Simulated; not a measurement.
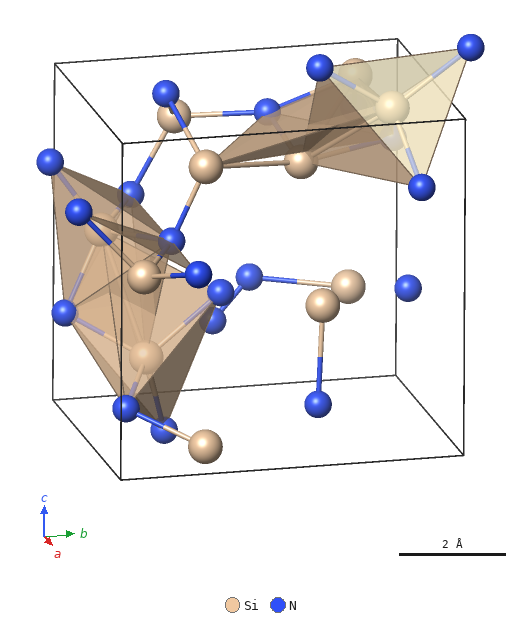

**Figure 1.** The structure as given in the input (polyhedral view of the cell of the calculation, seen slightly off an axis; polyhedra are completed across the faces of the cell).

## Run report: Si$_{11}$N$_{12}$, single-point calculation

System: Si$_{11}$N$_{12}$ (disordered cell, 23 atoms in the cell).
Method: DFT PBE, scalar-relativistic, plane waves, PAW, no spin polarisation.

It belongs to a series of runs on one base structure; here: last frame at 2880 K on a finer mesh. Figures and captions count atoms from 1; the log counts them from 0 in places.

**Input file**
```yaml
crystal:
  lattice:
    - [6.441899, 0.120905, 0.082939]
    - [0.120905, 6.595852, 0.110193]
    - [0.082939, 0.110193, 6.618272]
  atoms:
    - { symbol: Si, position: [0.7685649826, 0.632982279, 0.4174936395] }
    - { symbol: Si, position: [0.9895657101, 0.0675670228, 0.5961682975] }
    - { symbol: Si, position: [0.5781900969, 0.1562643688, 0.2535066694] }
    - { symbol: Si, position: [0.7492131751, 0.2938679528, 0.8495939496] }
    - { symbol: Si, position: [0.46519781, 0.0464934549, 0.6129440974] }
    - { symbol: Si, position: [0.2583662714, 0.826107448, 0.9657172668] }
    - { symbol: Si, position: [0.7810434203, 0.8305206332, 0.9928833952] }
    - { symbol: Si, position: [0.5540523203, 0.6101216158, 0.794882103] }
    - { symbol: Si, position: [0.267056848, 0.2961341641, 0.8859732177] }
    - { symbol: Si, position: [0.2039555205, 0.8194126951, 0.3254930422] }
    - { symbol: Si, position: [0.9863098935, 0.2492992989, 0.0776789856] }
    - { symbol: "N", position: [0.4882081099, 0.2279153024, 0.0100397793] }
    - { symbol: "N", position: [0.3173822586, 0.5581693734, 0.8908057516] }
    - { symbol: "N", position: [0.57638927, 0.3730361917, 0.4291849514] }
    - { symbol: "N", position: [0.5093139086, 0.9332062597, 0.3850009642] }
    - { symbol: "N", position: [0.2450331727, 0.1749213381, 0.6563045531] }
    - { symbol: "N", position: [0.9967651244, 0.874420042, 0.8049226718] }
    - { symbol: "N", position: [0.4817072407, 0.8926370424, 0.8295849862] }
    - { symbol: "N", position: [0.1921981757, 0.4265353732, 0.2505048875] }
    - { symbol: "N", position: [0.7957352716, 0.6153106724, 0.1314207771] }
    - { symbol: "N", position: [0.1290257069, 0.5457543224, 0.3562218716] }
    - { symbol: "N", position: [0.832691702, 0.0477525565, 0.1690210918] }
    - { symbol: "N", position: [0.7311156725, 0.1983077213, 0.6315773589] }
basis:
  ecutwfc: 420
kpoints:
  mp_grid: { grid: [4, 4, 4] }
hamiltonian:
  xc: pbe
scf:
  occupations: { method: fermi_dirac, width: 0.2482 }
output:
  forces: true
  stress: true
  eigenvalues: true
  populations: true
  write_density: true
  write_potential: true
  elf: true
  volumetric_format: npy
```

Run on 2 threads of Arm Neoverse V2, 24 GiB of memory available, shared host.

Run as:
```bash
dft run input.yaml --threads 2 --pin off --max-ram 5120MiB --backend cpu --events-out ev --progress --plain --runs-dir out
```

**What the program printed**
```
band count auto-derived: 80 (N_el = 104.0; filled up to band 52; 75 by the electrons, moments and atoms)
Engine: dft, aarch64-unknown-linux-gnu
Pseudopotentials: kind: paw
Pseudopotential: Si, paw, valence charge 4, recommended cutoff 420 eV (normal), Si.paw
Pseudopotential: N, paw, valence charge 5, recommended cutoff 420 eV (normal), N.paw
Functional definition: PBE
  parameter kappa = 0.804
  parameter beta = 0.06672455060314922
  exchange = pbe_x(kappa = kappa, mu = beta*pi^2/3)
  correlation = pbe_c(beta = beta)
Crystal: 23 atoms, lattice volume = 280.991 Å³
Basis set: ecut = 420 eV, 5491 PW (Γ), exchange–correlation on 90×90×90 points (8 copies of the dense FFT grid, shifted against one another)
Bands: 80, of which v1, the nominal top of the filled ones, is band 52 counted from 1 (51 counted from 0)
Symmetry: 1 space group operations
Space group: P1 (ITA 1), of the structure as read, at distance tolerance 6.5e-5 Å
k-points: 36 of 64 (time reversal used)
Non-local potential: Si, projectors of the file, l = 0: 2, l = 1: 2, l = 2: 2
Non-local potential: N, projectors of the file, l = 0: 2, l = 1: 2, l = 2: 1
PAW form: soft (Blöchl's): semilocal exchange-correlation on the pseudo side does not see the compensation charge
PAW one-centre angular grid: Si, 110 points (default); XC on 64 Gauss nodes
PAW one-centre angular grid: N, 110 points (default); XC on 64 Gauss nodes
Initial density: superposition of atomic densities (neutral atoms: chi_scale 0, normalization atom), corrected by the library's trained network
Initial wavefunctions: pseudopotential atomic-orbital guess
Functional: x = pbe(κ = 0.804, μ = 0.2195149727645171), c = pbe(β = 0.06672455060314922)
SCF iter   1: F=—  HF=-11596.609914 eV  |F-HF|=—  |Δ(HF+E_count)|=         —  Δρ=9.13e-3  dr2=5.04e-1  ethr=1.77e-3  ⟨swp⟩=7.2  Hψ=14163  notcnv=0
preconditioner: auto → Kerker (q_TF=auto, 2.312 Å⁻¹)  [metal: Δε(μ)=0.010 eV  Ē_g=11.657 eV  σ=0.248 eV  W_gap=0.01  n_scr=62 (ndim 8)  ℏωp=22.4 eV  f_vac=0.005  D(μ)=5.43/eV (n_scr^D=26)]
SCF iter   2: F=—  HF=-11596.571136 eV  |F-HF|=—  |Δ(HF+E_count)|=   3.88e-2  Δρ=4.83e-3  dr2=1.73e-1  ethr=4.85e-4  ⟨swp⟩=1.0  Hψ=3312  notcnv=0
SCF iter   3: F=—  HF=-11596.546439 eV  |F-HF|=—  |Δ(HF+E_count)|=   2.47e-2  Δρ=1.05e-3  dr2=1.04e-2  ethr=1.66e-4  ⟨swp⟩=1.0  Hψ=2880  notcnv=0
SCF iter   4: F=—  HF=-11596.545017 eV  |F-HF|=—  |Δ(HF+E_count)|=   1.42e-3  Δρ=3.67e-4  dr2=1.14e-3  ethr=1.00e-5  ⟨swp⟩=3.0  Hψ=4190  notcnv=0
SCF iter   5: F=—  HF=-11596.544946 eV  |F-HF|=—  |Δ(HF+E_count)|=   7.11e-5  Δρ=1.32e-4  dr2=1.91e-4  ethr=1.10e-6  ⟨swp⟩=2.2  Hψ=4232  notcnv=0
SCF iter   6: F=—  HF=-11596.544954 eV  |F-HF|=—  |Δ(HF+E_count)|=   7.88e-6  Δρ=5.25e-5  dr2=2.61e-5  ethr=1.84e-7  ⟨swp⟩=2.9  Hψ=4990  notcnv=0
SCF iter   7: F=—  HF=-11596.544742 eV  |F-HF|=—  |Δ(HF+E_count)|=   2.12e-4  Δρ=2.08e-5  dr2=3.96e-6  ethr=2.51e-8  ⟨swp⟩=2.1  Hψ=4159  notcnv=0
SCF iter   8: F=—  HF=-11596.544743 eV  |F-HF|=—  |Δ(HF+E_count)|=   8.66e-7  Δρ=8.06e-6  dr2=4.94e-7  ethr=3.80e-9  ⟨swp⟩=2.1  Hψ=4133  notcnv=0
SCF iter   9: F=-11596.544743 eV  HF=-11596.544743 eV  |F-HF|=7.08e-9  |Δ(HF+E_count)|=   1.68e-7  Δρ=2.48e-6  dr2=4.94e-8  ethr=9.62e-11  ⟨swp⟩=13.6  Hψ=21973  notcnv=0
SCF 1 converged in 9 iterations: F = -11596.544743 eV  dr2 = 4.94e-8
  greatest PAW one-centre occupation: 0.842 electrons in one spin orbital (limit 2), on the N atom at site 18 (counted from 0), in its partial waves of l = 0
```

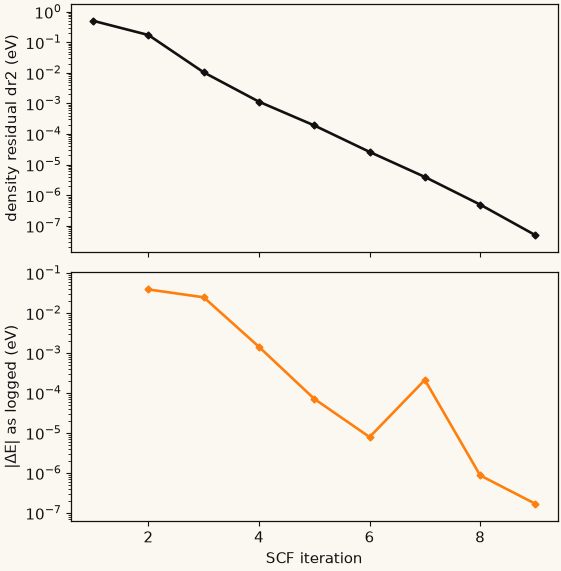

**Figure 2.** Convergence of the self-consistent field: density residual dr2 and size of the energy change against the SCF iteration. The residual falls at every step.

```
SCF converged after 9 iterations
Free energy (F): -11596.544743 eV
Harris-Foulkes:  -11596.544743 eV  (|F-HF|=7.08e-9)
Internal energy: -11595.419745 eV  (E = F + TS)
E sigma→0 (E₀):  -11595.982244 eV
Entropy (-TS):   -1.124998 eV (-48.913 meV/atom)
Fermi energy:    8.436436 eV
--- Per-component energies (eV) ---
  E_band       = 34.118412
  E_kinetic    = 2040.036887
  E_local      = -3574.951015  (includes V_loc(G=0)·N_el)
  E_nonlocal   = 828.361930
  E_hartree    = 1215.238954
  E_xc         = -1331.495468
  E_vxc        = -1435.300025  (∫ρ·V_xc dr)
  E_paw        = -7165.270373  (= ΣΔE_a)
  E_vpaw       = -254.505707  (= ΣTr[D̂ρ^β])
  E_aug_tail   = 0.001211  (compensation charges beyond the density's cutoff)
  E_ewald      = -3607.341870
  E_smearing   = -1.124998  (= −TS)
  E_closure    = 0.000000  (closes the sum)
  Σ components = -11596.544743   (vs F -11596.544743, Δ=0.00e0)
--- Forces (eV/Å), atoms counted from 1 ---
  atom   1  Si    -1.50229875    -1.85205295    -2.10833801
  atom   2  Si     1.66680137    -2.27126244     0.62330795
  atom   3  Si     1.07193499     2.11779737    -1.64018317
  atom   4  Si    -3.39715813     3.12024211     3.81126138
  atom   5  Si     2.70581486     0.38040292    -0.30890968
  atom   6  Si    -3.21660941    -1.84520488    -1.61295792
  atom   7  Si     2.87485066     2.02126085     0.05994000
  atom   8  Si     1.07788318    -0.21719806    -1.12504736
  atom   9  Si     0.48768893     1.06784540     0.89782813
  atom  10  Si     0.48932409     1.94727388     0.87564018
  atom  11  Si     0.45111100     0.02408192     1.56507804
  atom  12  N      2.71449239    -0.63673229     0.40294786
  atom  13  N     -1.68310230     1.35288290    -0.43228066
  atom  14  N      1.00778127    -0.41482533    -1.95382437
  atom  15  N     -2.24645932    -0.36832594     0.20505846
  atom  16  N     -2.26710768     1.52342051     0.32377140
  atom  17  N     -0.29678015     0.38129650     1.46075513
  atom  18  N      2.43600782    -2.21377755     0.08930737
  atom  19  N      1.36962452    -6.03101277    -3.70902393
  atom  20  N     -0.60437099     0.60834381     1.47231584
  atom  21  N     -2.33016827     5.17533309     4.71709651
  atom  22  N     -0.99992358    -0.20029187    -0.42993890
  atom  23  N      0.19057970    -3.66946565    -3.18384832
  max |Σ_I F_I| component: 8.38e-5 eV/Å
--- Stress (GPa, compression-positive) ---
       -1.435283      -4.445810      -1.656561
       -4.445811       3.073227      -0.080837
       -1.656560      -0.080839       5.464739
  P = ⅓ Tr σ = 2.3676 GPa (23.676 kbar)
--- Band table (eV; the first three rows and the last of 36) ---
  k-point 0: bands = ["-15.1594", "-10.8531", "-9.6006", "-8.8012", "-8.7677", "-8.4464", "-8.0968", "-7.5312", "-6.9154", "-6.7961", "-5.7990", "-3.7824", "-2.3638", "-2.2000", "-1.7450", "-1.3488", "-1.0928", "-0.6487", "-0.3076", "-0.0773", "0.3451", "0.7340", "1.0273", "1.2352", "1.4171", "1.7322", "1.8397", "2.1877", "2.3627", "2.5485", "2.6594", "2.7233", "3.0869", "3.4552", "3.5647", "3.7795", "3.9498", "3.9802", "4.2960", "4.6503", "4.8189", "5.0522", "5.3014", "5.6762", "5.7849", "6.3848", "6.4719", "6.6768", "7.1092", "7.4435", "7.7416", "8.3336", "8.5553", "8.7375", "9.0494", "9.2651", "9.6249", "9.9805", "10.2344", "10.3688", "11.1243", "11.2512", "11.3063", "11.3775", "11.7950", "12.1904", "12.6561", "12.7743", "13.2871", "13.4282", "13.5835", "13.7370", "13.9001", "14.0614", "14.3271", "14.6099", "14.7898", "14.8709", "15.2359", "15.5704"]
  k-point 1: bands = ["-15.1592", "-10.8026", "-9.6353", "-9.0664", "-8.7161", "-8.2873", "-8.0361", "-7.5515", "-6.9156", "-6.8106", "-5.7862", "-3.7892", "-2.3730", "-2.1914", "-1.7463", "-1.3098", "-1.0535", "-0.5904", "-0.2752", "0.0020", "0.3702", "0.7435", "0.8573", "1.1968", "1.3229", "1.7191", "1.9493", "2.1159", "2.3141", "2.4015", "2.5687", "2.9288", "3.0810", "3.4807", "3.6379", "3.7912", "3.9208", "4.1493", "4.3152", "4.7376", "4.8702", "5.0061", "5.2930", "5.5529", "5.7497", "6.1006", "6.2635", "6.7527", "6.9925", "7.4068", "7.6400", "8.3947", "8.4950", "8.8900", "9.1267", "9.3139", "9.6284", "10.1143", "10.2193", "10.4432", "10.8825", "11.1857", "11.4917", "11.5471", "11.7449", "12.4521", "12.5330", "12.8694", "13.1927", "13.3848", "13.5670", "13.7942", "14.0302", "14.2814", "14.4384", "14.5892", "14.8274", "15.1089", "15.1955", "15.4896"]
  k-point 2: bands = ["-15.1590", "-10.7442", "-9.6941", "-9.1942", "-8.7126", "-8.2206", "-7.9480", "-7.5818", "-6.9128", "-6.8294", "-5.7702", "-3.7945", "-2.4562", "-2.0479", "-1.7769", "-1.1673", "-1.1228", "-0.6308", "-0.2533", "0.0838", "0.3773", "0.6452", "1.0464", "1.1488", "1.4286", "1.6323", "1.7969", "1.9823", "2.1102", "2.2904", "2.6492", "3.1354", "3.2220", "3.3668", "3.6447", "3.9034", "4.1093", "4.1476", "4.3801", "4.6708", "4.8781", "4.9147", "5.3862", "5.4568", "5.6431", "5.9876", "6.0978", "6.6330", "6.8996", "7.4349", "7.5985", "8.2591", "8.5653", "8.9855", "9.1449", "9.2974", "9.7020", "10.1968", "10.3798", "10.6167", "10.9329", "11.1459", "11.1657", "11.5299", "11.9200", "12.3115", "12.6935", "13.0694", "13.1501", "13.3478", "13.6020", "13.8369", "14.1680", "14.4257", "14.6454", "14.7134", "14.8452", "15.0892", "15.1441", "15.5275"]
  k-point 35: bands = ["-15.1580", "-10.4435", "-9.7345", "-9.3753", "-9.2524", "-8.1230", "-7.9088", "-7.5083", "-6.8649", "-6.7589", "-5.6881", "-3.8519", "-2.2269", "-1.8354", "-1.4733", "-1.1166", "-0.6134", "-0.4431", "0.0411", "0.1679", "0.3467", "0.3875", "0.6459", "0.9904", "1.0926", "1.3050", "1.5589", "1.7895", "2.0941", "2.3090", "2.4515", "2.6890", "3.0051", "3.3077", "3.5558", "3.7925", "3.9565", "4.2383", "4.3663", "4.6256", "4.7024", "5.1409", "5.2669", "5.5902", "5.9344", "5.9866", "6.1640", "6.6151", "6.8616", "7.1796", "7.7110", "8.4953", "8.6138", "8.9969", "9.5027", "9.6955", "10.0613", "10.3905", "10.4545", "10.9062", "11.0835", "11.2611", "11.7401", "11.8174", "12.3707", "12.5312", "12.6766", "12.8657", "12.9318", "13.4815", "13.5469", "13.7418", "13.8312", "14.0321", "14.4805", "14.7055", "14.7724", "14.9514", "15.1620", "15.4948"]
--- Löwdin populations: 23 sites ---
  site symbol       q [e]
     0     Si      3.3997
     1     Si      3.0393
     2     Si      2.7165
     3     Si      3.2752
     4     Si      2.6110
     5     Si      3.0353
     6     Si      2.8669
     7     Si      3.2678
     8     Si      2.9105
     9     Si      3.5260
    10     Si      3.4652
    11      N      5.8725
    12      N      5.8406
    13      N      5.6388
    14      N      5.8386
    15      N      5.9007
    16      N      5.8202
    17      N      5.8286
    18      N      5.1137
    19      N      5.8047
    20      N      5.1276
    21      N      5.8353
    22      N      5.7332
  spilling = 0.014732 (of n_electrons = 104.000000)
```

**File populations.tsv**
```
# site	symbol	l	j	q
# orbitals = lowdin
# n_electrons = 104.000000
# spilling = 0.014732
0	Si	0_3S	-	1.518093
0	Si	1_3P	-	1.881635
1	Si	0_3S	-	1.091905
1	Si	1_3P	-	1.947383
2	Si	0_3S	-	0.871968
2	Si	1_3P	-	1.844565
3	Si	0_3S	-	1.076087
3	Si	1_3P	-	2.199138
4	Si	0_3S	-	0.812994
4	Si	1_3P	-	1.798011
5	Si	0_3S	-	1.061528
5	Si	1_3P	-	1.973766
6	Si	0_3S	-	0.950938
6	Si	1_3P	-	1.915997
7	Si	0_3S	-	1.173466
7	Si	1_3P	-	2.094343
8	Si	0_3S	-	0.901340
8	Si	1_3P	-	2.009154
9	Si	0_3S	-	1.380108
9	Si	1_3P	-	2.145924
10	Si	0_3S	-	1.106856
10	Si	1_3P	-	2.358304
11	N	0_2S	-	1.435547
11	N	1_2P	-	4.436939
12	N	0_2S	-	1.423555
12	N	1_2P	-	4.416997
13	N	0_2S	-	1.680716
13	N	1_2P	-	3.958133
14	N	0_2S	-	1.517132
14	N	1_2P	-	4.321499
15	N	0_2S	-	1.408011
15	N	1_2P	-	4.492684
16	N	0_2S	-	1.520050
16	N	1_2P	-	4.300125
17	N	0_2S	-	1.458692
17	N	1_2P	-	4.369916
18	N	0_2S	-	1.487041
18	N	1_2P	-	3.626619
19	N	0_2S	-	1.546606
19	N	1_2P	-	4.258044
20	N	0_2S	-	1.371810
20	N	1_2P	-	3.755746
21	N	0_2S	-	1.516969
21	N	1_2P	-	4.318356
22	N	0_2S	-	1.484578
22	N	1_2P	-	4.248606
```

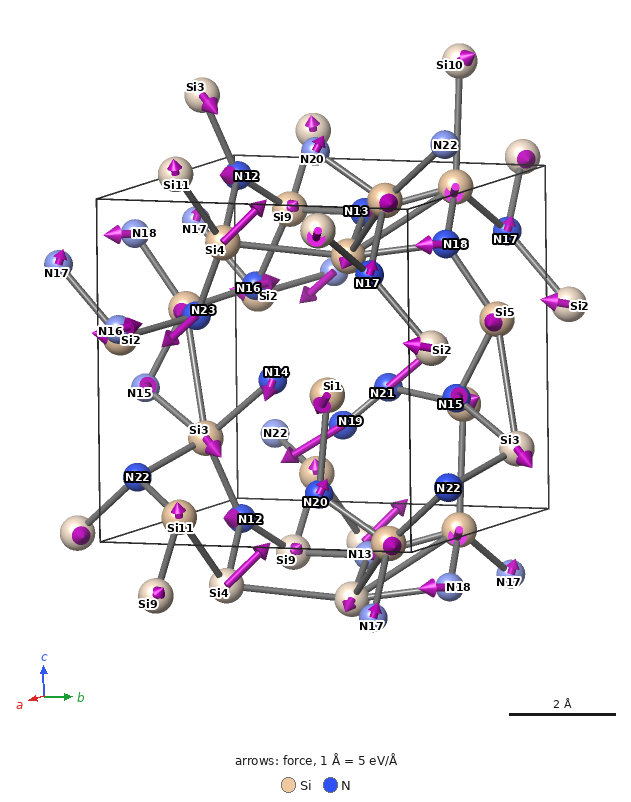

**Figure 3.** Forces on the atoms as pink arrows (ball-and-stick view of the cell of the calculation, seen slightly off an axis; neighbours outside the cell are drawn fainter; atoms are numbered from 1 in the order of the input). The largest act on N21 (7.38 eV/Å); N19 (7.21 eV/Å); Si4 (5.98 eV/Å); N23 (4.86 eV/Å), among others. The geometry is not a stationary point of this energy.

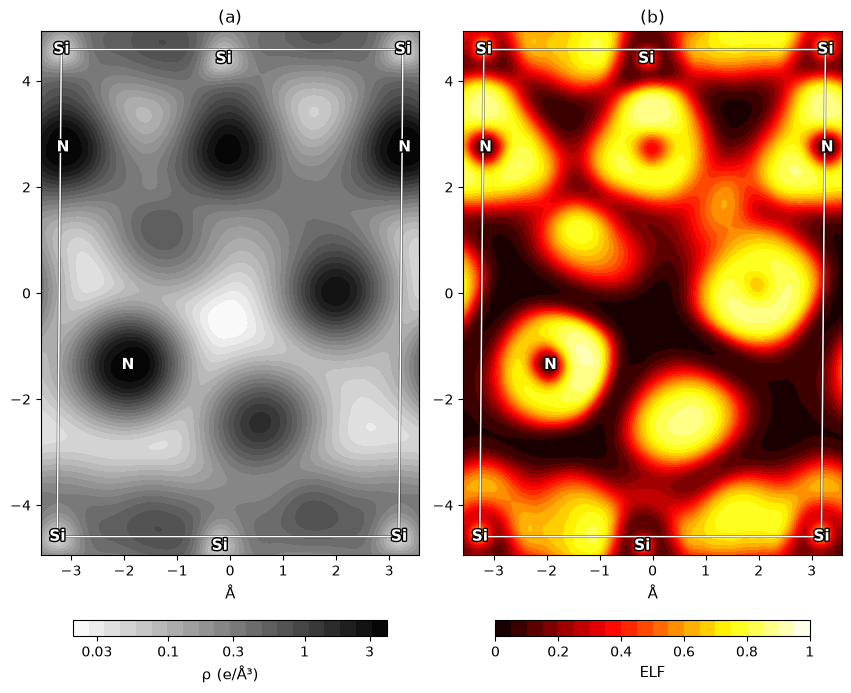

**Figure 4.** (a) valence charge density (pseudo); (b) ELF on the (011) plane of the calculation cell. The section cuts through Si and N sites. Away from the nuclei the density in this plane falls to 0.02 e/Å³ at its lowest. The fields are those of the smooth PAW valence density.

**Summary**

```tsv
quantity	value
outcome	converged
electrons treated	104
free energy	−11596.5447 eV
Fermi energy	8.436 eV
gap on the k-point mesh	none (metallic)
pressure	2.37 GPa
largest force (length of the vector)	7.380 eV/Å
wall time	65 s (CPU time 2.2 min)
peak memory	0.89 GiB
```
